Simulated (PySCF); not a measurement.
## Run report: C₃H₆F₂O, excited-state calculation

C₃H₆F₂O, computed with TDA PBE0/STO-3G, vertical, gas phase, core orbitals frozen in the response (PySCF 2.14.0).

The run did not end well. The geometry comes from this level: GFN2-xTB.

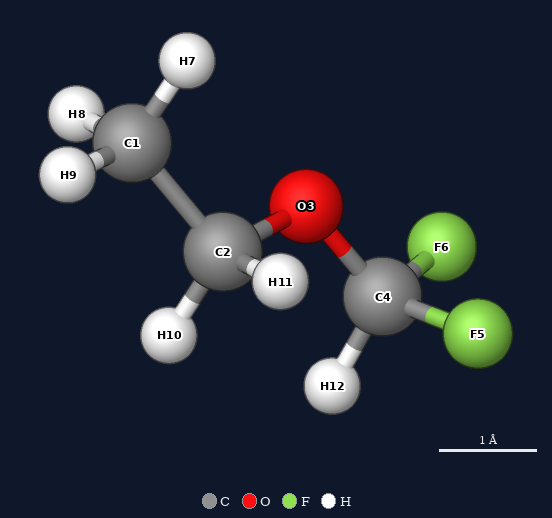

Figure 1. The input geometry (ball-and-stick view, seen at a tilt; atoms are numbered from 1 in the order of the input).

### Input file
```
{"job": {"kind": "uv", "xc": "PBE0", "basis": "STO-3G", "nstates": 3, "ntriplets": 0, "tda": true, "max_iter": 1, "scf": {"max_cycle": 83}}, "charge": 0, "multiplicity": 1}
C     -1.811576    -0.115879     0.109614
C     -0.357159    -0.429342    -0.187496
O      0.448893     0.557476     0.460797
C      1.755559     0.496677     0.166236
F      2.360134    -0.584630     0.741174
F      2.363144     1.574567     0.675294
H     -1.981568    -0.137186     1.181629
H     -2.061420     0.873745    -0.261458
H     -2.448699    -0.852945    -0.370156
H     -0.161884    -0.397785    -1.268673
H     -0.087925    -1.423282     0.190245
H      1.983699     0.437898    -0.919102
```

The first line tells a small driver script what to run in PySCF; the rest is the geometry in Å.

Command:
```bash
OMP_NUM_THREADS=1 python <driver script> task.json out
```

### Output
```
final grid: 100272 points
cycle   1  E = -386.9399845406  dE =  9.557e-01  |g| = 7.233e-01  |ddm| = 4.211e+00
cycle   2  E = -386.9669511343  dE = -2.697e-02  |g| = 7.146e-01  |ddm| = 1.832e+00
cycle   3  E = -387.1097667486  dE = -1.428e-01  |g| = 1.657e-02  |ddm| = 8.868e-01
cycle   4  E = -387.1098389328  dE = -7.218e-05  |g| = 1.068e-02  |ddm| = 4.477e-02
cycle   5  E = -387.1098766265  dE = -3.769e-05  |g| = 1.925e-03  |ddm| = 1.787e-02
cycle   6  E = -387.1098778634  dE = -1.237e-06  |g| = 3.051e-04  |ddm| = 3.170e-03
cycle   7  E = -387.1098778925  dE = -2.915e-08  |g| = 1.116e-04  |ddm| = 6.376e-04
cycle   8  E = -387.1098778970  dE = -4.428e-09  |g| = 5.831e-06  |ddm| = 1.871e-04
cycle   9  E = -387.1098778970  dE = -1.444e-11  |g| = 1.761e-06  |ddm| = 1.381e-05
converged SCF energy = -387.1098778970

Static polarisability (au): isotropic 19.747, principal 16.230 17.485 25.525

Singlet excitations
state   eV       nm        f      main configurations
  1  10.9587    113.1   0.02308   H->L 0.97
  2  11.7163    105.8   0.00800   H-1->L 0.91
  3  12.1618    101.9   0.00024   H-2->L 0.91
```

### What the run reported

| quantity | value |
| --- | --- |
| outcome | not converged |
| total energy | −387.109878 hartree |
| HOMO | −4.99 eV |
| LUMO | 7.99 eV |
| dipole moment | 1.91 D |
| mean polarisability | 19.75 a.u. |
| lowest excitation | 10.96 eV |
| hardware | 1 CPU thread, shared host |
| wall time | 1.9 s |
| peak memory | 0.32 GiB |

### Diagnosis

Some settings of this run were drawn to be unusual or wrong. The run did not converge. At least one of its steps failed, so the values that rest on that step are not results. Checks after the run noted: response equations did not converge.

Hardware: one thread of Arm Neoverse V1. The machine was shared with other jobs.
